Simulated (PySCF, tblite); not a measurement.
# B₂CsF₉O₃Si₂, a fragment of a glass network (chain of 4): infrared bands, interaction energy, NMR shifts, core binding energies and electronic excitations, part 2 of 3

tblite 0.8.0 and PySCF 2.14.0. Atoms count from 0, parts from 1. Earlier steps stand in the parts before.

## 5. Nuclear shieldings: PBE0/def2-SVP+pcSseg-1

The job: settings as JSON, then the geometry in Å.

```
{"job": {"kind": "nmr", "xc": "PBE0", "basis": {"default": "pcSseg-1", "Cs": "def2-SVP"}}, "charge": 0, "multiplicity": 1, "parts": [{"atoms": "0-15", "charge": -1, "multiplicity": 1}, {"atoms": "16-16", "charge": 1, "multiplicity": 1}]}
F      1.389556    -0.962689    -2.938300
B      1.040382    -0.838281    -1.665050
O      0.199333    -1.708245    -1.150873
Si    -0.719512    -2.002767     0.143116
F      0.231228    -2.283394     1.385527
F     -1.415433    -3.388894    -0.172261
O     -1.811550    -0.919449     0.460871
B     -2.175293     0.399686     0.262829
F     -1.377816     1.123032    -0.692827
F     -3.497469     0.565509    -0.221007
F     -2.128132     1.203625     1.426008
O      1.606489     0.186308    -1.003946
Si     1.722439     1.057777     0.304107
F      1.305720     2.551401    -0.024066
F      3.227248     1.086849     0.771990
F      0.873708     0.658342     1.567505
Cs    -2.916078     2.976234    -0.058941
```

With the program's defaults for keys left out, this is: GIAO PBE0/pcSseg-1 Cs:def2-SVP NMR shielding, scalar relativity only through core potentials, gas phase.

The program printed:

```text
coarse grid: 95288 points
cycle   1  E = -1772.0661209801  dE = -5.308e-01  |g| = 1.703e+00  |ddm| = 4.475e+00
cycle   2  E = -1771.7991635469  dE =  2.670e-01  |g| = 2.221e+00  |ddm| = 2.142e+00
cycle   3  E = -1772.5255021633  dE = -7.263e-01  |g| = 6.504e-02  |ddm| = 1.153e+00
cycle   4  E = -1772.5260507506  dE = -5.486e-04  |g| = 3.943e-02  |ddm| = 9.265e-02
cycle   5  E = -1772.5262611997  dE = -2.104e-04  |g| = 1.207e-02  |ddm| = 2.327e-02
cycle   6  E = -1772.5262846765  dE = -2.348e-05  |g| = 1.602e-03  |ddm| = 8.069e-03
cycle   7  E = -1772.5262849849  dE = -3.084e-07  |g| = 8.710e-04  |ddm| = 1.441e-03
final grid: 199744 points
cycle   8  E = -1772.5265090563  dE = -4.173e-06  |g| = 1.399e-03  |ddm| = 4.513e-03
cycle   9  E = -1772.5265088047  dE =  2.516e-07  |g| = 1.955e-03  |ddm| = 1.562e-03
cycle  10  E = -1772.5265093514  dE = -5.467e-07  |g| = 1.028e-04  |ddm| = 9.007e-04
cycle  11  E = -1772.5265093522  dE = -8.235e-10  |g| = 7.487e-05  |ddm| = 8.175e-05
cycle  12  E = -1772.5265093530  dE = -8.258e-10  |g| = 1.457e-05  |ddm| = 4.019e-05
converged SCF energy = -1772.5265093530

GIAO shielding tensors (ppm)
atom      isotropic    diamagn.    paramagn.     s11        s22        s33       span
  0 F      292.548     465.896    -173.348    163.962    347.823    365.858    201.896
  1 B       91.226     197.332    -106.106     84.739     87.117    101.823     17.084
  2 O      226.436     397.727    -171.291    158.111    252.859    268.339    110.228
  3 Si     458.142     880.322    -422.180    435.886    454.037    484.502     48.616
  4 F      334.154     469.928    -135.774    296.134    299.006    407.321    111.187
  5 F      339.992     464.142    -124.151    298.539    304.276    417.160    118.622
  6 O      256.747     396.760    -140.013    230.020    236.850    303.370     73.350
  7 B      103.471     186.125     -82.654     95.007     98.431    116.976     21.969
  8 F      292.602     472.584    -179.981    275.170    289.165    313.472     38.302
  9 F      286.055     469.110    -183.055    267.535    275.647    314.983     47.449
 10 F      279.876     469.748    -189.871    261.152    272.184    306.293     45.141
 11 O      240.238     396.197    -155.959    178.037    253.090    289.588    111.551
 12 Si     458.840     880.224    -421.384    446.718    455.115    474.689     27.971
 13 F      348.938     468.080    -119.143    311.085    313.839    421.889    110.804
 14 F      338.267     465.639    -127.372    296.858    301.995    415.948    119.091
 15 F      338.016     472.408    -134.392    302.558    306.727    404.762    102.204
 16 Cs         nan         nan         nan        nan        nan        nan        nan

== part 1 alone, relaxed ==
coarse grid: 18456 points
cycle   1  E = -1751.8132750599  dE =  2.488e+00  |g| = 1.698e+00  |ddm| = 4.031e+00
cycle   2  E = -1751.5161211140  dE =  2.972e-01  |g| = 2.237e+00  |ddm| = 2.048e+00
cycle   3  E = -1752.2572703732  dE = -7.411e-01  |g| = 8.415e-02  |ddm| = 1.182e+00
cycle   4  E = -1752.2577615971  dE = -4.912e-04  |g| = 6.389e-02  |ddm| = 6.953e-02
cycle   5  E = -1752.2583913042  dE = -6.297e-04  |g| = 6.413e-03  |ddm| = 3.074e-02
cycle   6  E = -1752.2583957761  dE = -4.472e-06  |g| = 3.339e-03  |ddm| = 4.488e-03
cycle   7  E = -1752.2583974338  dE = -1.658e-06  |g| = 4.540e-04  |ddm| = 1.707e-03
final grid: 184328 points
cycle   8  E = -1752.4214567018  dE = -9.855e-05  |g| = 1.120e-02  |ddm| = 2.349e-02
cycle   9  E = -1752.4214352700  dE =  2.143e-05  |g| = 1.604e-02  |ddm| = 1.201e-02
cycle  10  E = -1752.4214757626  dE = -4.049e-05  |g| = 8.499e-04  |ddm| = 7.466e-03
cycle  11  E = -1752.4214758484  dE = -8.572e-08  |g| = 4.208e-04  |ddm| = 6.108e-04
cycle  12  E = -1752.4214758740  dE = -2.561e-08  |g| = 7.509e-05  |ddm| = 2.220e-04
cycle  13  E = -1752.4214758748  dE = -7.944e-10  |g| = 3.084e-05  |ddm| = 5.198e-05
converged SCF energy = -1752.4214758748

GIAO shielding tensors (ppm)
atom      isotropic    diamagn.    paramagn.     s11        s22        s33       span
  0 F      297.977     467.902    -169.924    174.368    354.926    364.639    190.271
  1 B       90.405     197.339    -106.934     83.535     85.853    101.826     18.291
  2 O      224.466     399.003    -174.537    157.810    244.248    271.340    113.530
  3 Si     448.239     881.689    -433.450    414.729    428.551    501.437     86.708
  4 F      336.067     470.904    -134.837    297.162    301.514    409.525    112.363
  5 F      339.845     467.670    -127.824    297.898    304.848    416.790    118.893
  6 O      246.666     399.401    -152.735    219.006    223.810    297.183     78.177
  7 B      104.343     189.344     -85.002     98.977    102.321    111.730     12.753
  8 F      338.426     475.798    -137.372    309.155    322.996    383.126     73.971
  9 F      340.211     468.727    -128.515    308.176    318.166    394.293     86.116
 10 F      317.534     480.372    -162.838    281.107    300.697    370.798     89.691
 11 O      230.538     396.403    -165.865    163.966    249.962    277.686    113.719
 12 Si     466.132     877.864    -411.732    425.656    482.004    490.734     65.078
 13 F      337.210     467.199    -129.988    296.685    301.952    412.995    116.310
 14 F      332.232     468.074    -135.841    293.338    297.995    405.364    112.026
 15 F      330.000     471.052    -141.052    287.801    300.846    401.354    113.554

== part 2 alone, relaxed ==
coarse grid: 8864 points
cycle   1  E = -19.9875010443  dE = -3.146e+00  |g| = 1.536e-01  |ddm| = 1.743e+00
cycle   2  E = -19.9961963651  dE = -8.695e-03  |g| = 3.318e-02  |ddm| = 5.303e-01
cycle   3  E = -19.9966398314  dE = -4.435e-04  |g| = 1.310e-03  |ddm| = 1.065e-01
cycle   4  E = -19.9966406250  dE = -7.936e-07  |g| = 1.854e-05  |ddm| = 3.759e-03
final grid: 15416 points
cycle   5  E = -19.9966406402  dE = -1.083e-10  |g| = 2.652e-06  |ddm| = 8.880e-05
converged SCF energy = -19.9966406402

GIAO shielding tensors (ppm)
atom      isotropic    diamagn.    paramagn.     s11        s22        s33       span
  0 Cs         nan         nan         nan        nan        nan        nan        nan
```

Wall time 1.8 min (1 thread of AMD EPYC 9R45, shared host); peak memory 1.6 GiB.

The references, computed at this level on geometries of the same kind, shield at (ppm): 29Si TMS 349.2, 19F CFCl3 170.9, 17O H2O 336.1, 11B BF3·OEt2 100.1. Their shielding less the atom's gives the shift. The references are single molecules in the gas phase, so shifts against H2O, NH3, PH3, H3PO4 or CFCl3 are not on the usual liquid scales and can be off by tens of ppm.

```csv
atoms,environment,σ (ppm),δ (ppm)
F10,"fluorine bonded to B, Cs",279.9,-108.9
F9,"fluorine bonded to B, Cs",286.1,-115.1
F0,fluorine bonded to B,292.5,-121.6
F8,"fluorine bonded to B, Cs",292.6,-121.7
F4,fluorine bonded to Si,334.2,-163.2
F15,fluorine bonded to Si,338.0,-167.1
F14,fluorine bonded to Si,338.3,-167.3
F5,fluorine bonded to Si,340.0,-169.0
F13,fluorine bonded to Si,348.9,-178.0
B1,"boron bonded to F, 2 O",91.2,8.8
B7,,103.5,-3.4
O2,"oxygen bonded to B, Si",226.4,109.6
O11,"oxygen bonded to B, Si",240.2,95.8
O6,"oxygen bonded to B, Si",256.7,79.3
Si3,"silicon bonded to 2 F, 2 O",458.1,-109.0
Si12,"silicon bonded to 3 F, O",458.8,-109.7
```

Atoms past Kr carry core potentials, so their printed shieldings have no meaning and are left out of the table.

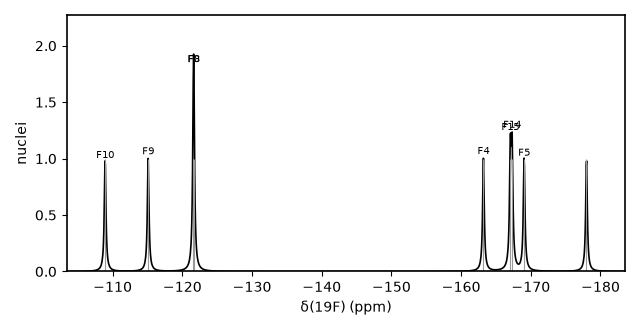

19F lines at the computed shifts, without couplings. Lines are broadened to a width of 0.28 ppm (Lorentzian).

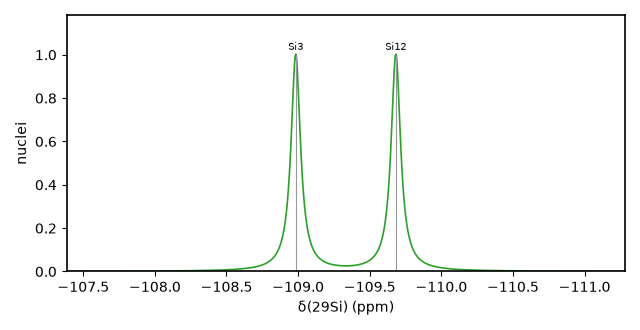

29Si lines at the computed shifts, without couplings. Lines are broadened to a width of 0.08 ppm (Lorentzian).

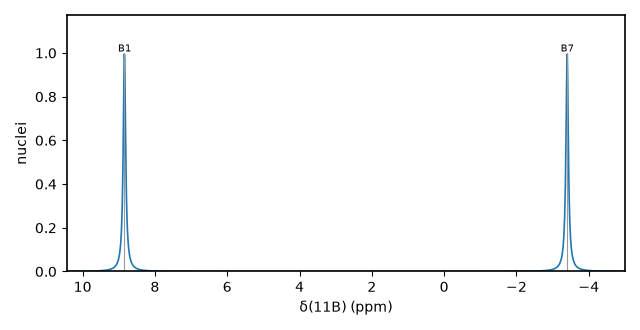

11B lines at the computed shifts, without couplings. Lines are broadened to a width of 0.08 ppm (Lorentzian).

The run also stored atomic charges by several schemes (e):

```csv
atoms,Mulliken,ESP fit
F0,-0.28,-0.34
B1,0.73,1.02
O2,-0.57,-0.68
Si3,1.44,1.30
F4,-0.40,-0.35
F5,-0.39,-0.34
O6,-0.60,-0.64
B7,0.91,0.79
F8,-0.45,-0.38
F9,-0.41,-0.36
F10,-0.42,-0.35
O11,-0.55,-0.65
Si12,1.48,1.29
F13,-0.41,-0.35
F14,-0.38,-0.33
F15,-0.38,-0.34
Cs16,0.69,0.72
```

Mulliken charges:

F0 -0.28; B1 0.73; O2 -0.57; Si3 1.44; F4 -0.40; F5 -0.39; O6 -0.60; B7 0.91; F8 -0.45; F9 -0.41; F10 -0.42; O11 -0.55; Si12 1.48; F13 -0.41; F14 -0.38; F15 -0.38; Cs16 0.69

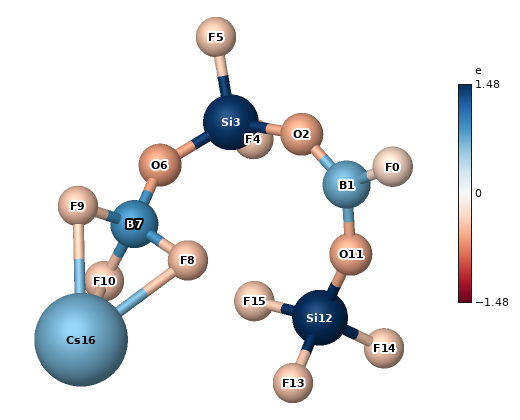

Mulliken charges, as colours on the atoms.

Mayer bond orders: F0–B1 1.15, B1–O2 1.14, O2–Si3 0.90, Si3–F4 0.96, Si3–F5 1.01, Si3–O6 1.08, O6–B7 0.92, B7–F8 0.72, B7–F9 0.80, B7–F10 0.78, B1–O11 1.00, O11–Si12 1.03, Si12–F13 0.94, Si12–F14 1.01, Si12–F15 0.96, B7–Cs16 -0.03, F8–Cs16 0.12, F9–Cs16 0.15.

With diffuse functions Mulliken charges and Mayer bond orders lose their meaning; the other schemes are steadier.

Against the parts alone, each relaxed by itself:

```csv
atom,σ alone (ppm),σ in the cluster,shift on binding (ppm)
F9,340.21,286.06,+54.16
F8,338.43,292.60,+45.82
F10,317.53,279.88,+37.66
F13,337.21,348.94,-11.73
O6,246.67,256.75,-10.08
```

## 6. Core holes by ΔSCF: SCAN, X2C

The job, as its differences from that of step 5:

```diff
@@ -1,2 +1,2 @@
-{"job": {"kind": "nmr", "xc": "PBE0", "basis": {"default": "pcSseg-1", "Cs": "def2-SVP"}}, "charge": 0, "multiplicity": 1, "parts": [{"atoms": "0-15", "charge": -1, "multiplicity": 1}, {"atoms": "16-16", "charge": 1, "multiplicity": 1}]}
+{"job": {"kind": "xps", "holes": 3}, "charge": 0, "multiplicity": 1, "parts": [{"atoms": "0-15", "charge": -1, "multiplicity": 1}, {"atoms": "16-16", "charge": 1, "multiplicity": 1}]}
 F      1.389556    -0.962689    -2.938300
```

Method: delta-SCF UKS SCAN, pcX-2 on the ionised atom, pcseg-1 elsewhere, spin-free X2C.

The program printed:

```text
ground state, core basis on atom 7 (B), 317 functions
  cycle   1  E = -9542.19506211  |g| = 1.63e+00
  cycle   2  E = -9541.59740359  |g| = 2.53e+00
  cycle   3  E = -9542.63543709  |g| = 7.67e-02
  cycle   4  E = -9542.63563720  |g| = 6.61e-02
  cycle   5  E = -9542.63636317  |g| = 1.13e-02
  cycle   6  E = -9542.63638207  |g| = 5.81e-03
  cycle   7  E = -9542.63638951  |g| = 1.85e-03
  cycle   8  E = -9542.63638854  |g| = 3.49e-04
  E(ground) = -9542.11710990 Eh
hole in B 1s of atom 7
  cycle   1  E = -9534.90441768  |g| = 1.18e+00
  cycle   2  E = -9534.35297519  |g| = 1.61e+00
  cycle   3  E = -9535.22343293  |g| = 3.93e-01
  cycle   4  E = -9535.26792798  |g| = 1.70e-01
  cycle   5  E = -9535.27663868  |g| = 2.82e-02
  cycle   6  E = -9535.27681323  |g| = 1.33e-02
  cycle   7  E = -9535.27683138  |g| = 1.04e-02
  cycle   8  E = -9535.27686750  |g| = 2.30e-03
  cycle   9  E = -9535.27686451  |g| = 8.83e-04
  cycle  10  E = -9535.27686659  |g| = 4.00e-04
  E(ion) = -9534.76307921 Eh   <S^2> = 0.7621   hole on atom = 1.000   binding energy = 200.113 eV
ground state, core basis on atom 9 (F), 317 functions
  cycle   1  E = -9542.67406796  |g| = 1.22e-01
  cycle   2  E = -9542.67353848  |g| = 8.03e-02
  cycle   3  E = -9542.67384369  |g| = 6.37e-02
  cycle   4  E = -9542.67435633  |g| = 3.97e-03
  cycle   5  E = -9542.67435652  |g| = 8.19e-04
  cycle   6  E = -9542.67435837  |g| = 2.04e-04
  E(ground) = -9542.15482109 Eh
hole in F 1s of atom 9
  cycle   1  E = -9516.34240966  |g| = 2.58e+00
  cycle   2  E = -9516.35549607  |g| = 2.09e+00
  cycle   3  E = -9517.19454912  |g| = 3.45e-01
  cycle   4  E = -9517.20574298  |g| = 2.56e-01
  cycle   5  E = -9517.22629917  |g| = 2.65e-02
  cycle   6  E = -9517.22643491  |g| = 1.49e-02
  cycle   7  E = -9517.22650888  |g| = 4.67e-03
  cycle   8  E = -9517.22651553  |g| = 1.59e-03
  cycle   9  E = -9517.22651709  |g| = 5.95e-04
  cycle  10  E = -9517.22651219  |g| = 2.58e-04
  E(ion) = -9516.71524409 Eh   <S^2> = 0.7562   hole on atom = 1.000   binding energy = 692.246 eV
ground state, core basis on atom 10 (F), 317 functions
  cycle   1  E = -9542.67477573  |g| = 1.55e-01
  cycle   2  E = -9542.67150131  |g| = 1.84e-01
  cycle   3  E = -9542.67612832  |g| = 4.57e-02
  cycle   4  E = -9542.67641804  |g| = 9.09e-03
  cycle   5  E = -9542.67642784  |g| = 1.30e-03
  cycle   6  E = -9542.67643145  |g| = 2.88e-04
  E(ground) = -9542.15466153 Eh
hole in F 1s of atom 10
  cycle   1  E = -9516.34281216  |g| = 2.59e+00
  cycle   2  E = -9516.34269323  |g| = 2.10e+00
  cycle   3  E = -9517.19279617  |g| = 3.52e-01
  cycle   4  E = -9517.20459398  |g| = 2.61e-01
  cycle   5  E = -9517.22607411  |g| = 2.65e-02
  cycle   6  E = -9517.22622155  |g| = 1.50e-02
  cycle   7  E = -9517.22628640  |g| = 4.58e-03
  cycle   8  E = -9517.22628784  |g| = 1.63e-03
  cycle   9  E = -9517.22629251  |g| = 5.78e-04
  cycle  10  E = -9517.22629251  |g| = 3.05e-04
  E(ion) = -9516.71436954 Eh   <S^2> = 0.7565   hole on atom = 1.000   binding energy = 692.266 eV

== part 1 alone, relaxed ==
ground state, core basis on atom 7 (B), 263 functions
  cycle   1  E = -1754.98373959  |g| = 1.63e+00
  cycle   2  E = -1754.37578234  |g| = 2.53e+00
  cycle   3  E = -1755.42194109  |g| = 1.31e-01
  cycle   4  E = -1755.42375781  |g| = 8.60e-02
  cycle   5  E = -1755.42502497  |g| = 9.09e-03
  cycle   6  E = -1755.42503300  |g| = 7.57e-03
  cycle   7  E = -1755.42503772  |g| = 1.71e-03
  cycle   8  E = -1755.42504466  |g| = 3.35e-04
  E(ground) = -1755.46237191 Eh
hole in B 1s of atom 7
  cycle   1  E = -1747.85911844  |g| = 1.18e+00
  cycle   2  E = -1747.44102829  |g| = 1.51e+00
  cycle   3  E = -1748.16742183  |g| = 4.11e-01
  cycle   4  E = -1748.21615431  |g| = 1.60e-01
  cycle   5  E = -1748.22368723  |g| = 2.90e-02
  cycle   6  E = -1748.22385362  |g| = 1.58e-02
  cycle   7  E = -1748.22390533  |g| = 8.95e-03
  cycle   8  E = -1748.22392558  |g| = 2.65e-03
  cycle   9  E = -1748.22393094  |g| = 9.61e-04
  cycle  10  E = -1748.22392733  |g| = 3.58e-04
  E(ion) = -1748.26702111 Eh   <S^2> = 0.7615   hole on atom = 1.000   binding energy = 195.795 eV
ground state, core basis on atom 9 (F), 263 functions
  cycle   1  E = -1755.46276355  |g| = 1.22e-01
  cycle   2  E = -1755.46229814  |g| = 7.64e-02
  cycle   3  E = -1755.46255065  |g| = 6.18e-02
  cycle   4  E = -1755.46303157  |g| = 3.03e-03
  cycle   5  E = -1755.46303131  |g| = 8.55e-04
  cycle   6  E = -1755.46302795  |g| = 1.86e-04
  E(ground) = -1755.50061556 Eh
hole in F 1s of atom 9
  cycle   1  E = -1729.29797440  |g| = 2.58e+00
  cycle   2  E = -1729.35876749  |g| = 2.05e+00
  cycle   3  E = -1730.14597163  |g| = 3.10e-01
  cycle   4  E = -1730.15339182  |g| = 2.28e-01
  cycle   5  E = -1730.16903225  |g| = 2.31e-02
  cycle   6  E = -1730.16910314  |g| = 1.62e-02
  cycle   7  E = -1730.16919207  |g| = 3.85e-03
  cycle   8  E = -1730.16919872  |g| = 1.31e-03
  cycle   9  E = -1730.16919753  |g| = 6.33e-04
  cycle  10  E = -1730.16919843  |g| = 1.53e-04
  E(ion) = -1730.21545312 Eh   <S^2> = 0.7561   hole on atom = 1.000   binding energy = 688.044 eV
ground state, core basis on atom 10 (F), 263 functions
  cycle   1  E = -1755.45997534  |g| = 1.47e-01
  cycle   2  E = -1755.45760310  |g| = 1.59e-01
  cycle   3  E = -1755.46092528  |g| = 4.74e-02
  cycle   4  E = -1755.46123186  |g| = 8.76e-03
  cycle   5  E = -1755.46124288  |g| = 7.28e-04
  cycle   6  E = -1755.46124436  |g| = 2.74e-04
  E(ground) = -1755.49871931 Eh
hole in F 1s of atom 10
  cycle   1  E = -1729.26786717  |g| = 2.59e+00
  cycle   2  E = -1729.26048139  |g| = 2.11e+00
  cycle   3  E = -1730.11609020  |g| = 3.73e-01
  cycle   4  E = -1730.12947190  |g| = 2.80e-01
  cycle   5  E = -1730.15382441  |g| = 2.36e-02
  cycle   6  E = -1730.15390587  |g| = 1.59e-02
  cycle   7  E = -1730.15399048  |g| = 4.32e-03
  cycle   8  E = -1730.15399415  |g| = 1.53e-03
  cycle   9  E = -1730.15399495  |g| = 6.23e-04
  cycle  10  E = -1730.15399531  |g| = 1.80e-04
  E(ion) = -1730.20040847 Eh   <S^2> = 0.7563   hole on atom = 1.000   binding energy = 688.402 eV
```

Run time: 73 s. Hardware: 1 thread of AMD EPYC 9R45, shared host; peak memory 1.2 GiB.

Atoms past Kr, which the light-atom basis doesn't hold, take an all-electron relativistic set.

Binding energies by hole, beside the orbital energy of the ground state; the difference holds orbital relaxation and, for a density functional, its self-interaction error:

```csv
hole,stands for,environment,ΔSCF (eV),−ε (eV),⟨S²⟩
B1s on B7,B7,,200.11,183.5,0.762
F1s on F9,F9,"fluorine bonded to B, Cs",692.25,666.1,0.756
F1s on F10,F10,"fluorine bonded to B, Cs",692.27,666.2,0.757
```

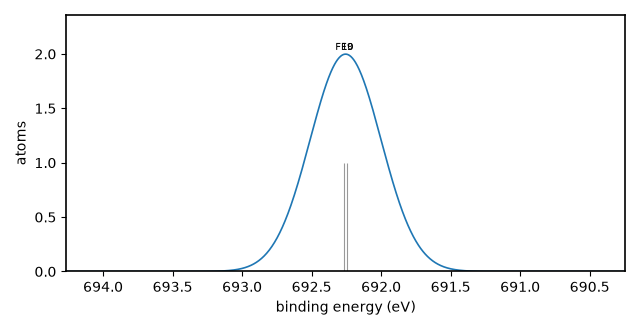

The F1s photoelectron lines, weighted by the number of atoms. Only 2 of the 9 F atoms are covered by sound results. Lines are broadened to a width of 0.60 eV (Gaussian).

What binding changes (parts relaxed alone, same level, their own basis):

```csv
hole,alone (eV),in the cluster,change (eV)
B1s on B7,195.80,200.11,+4.32
F1s on F9,688.04,692.25,+4.20
F1s on F10,688.40,692.27,+3.86
```

(Continued in part 3 of 3.)
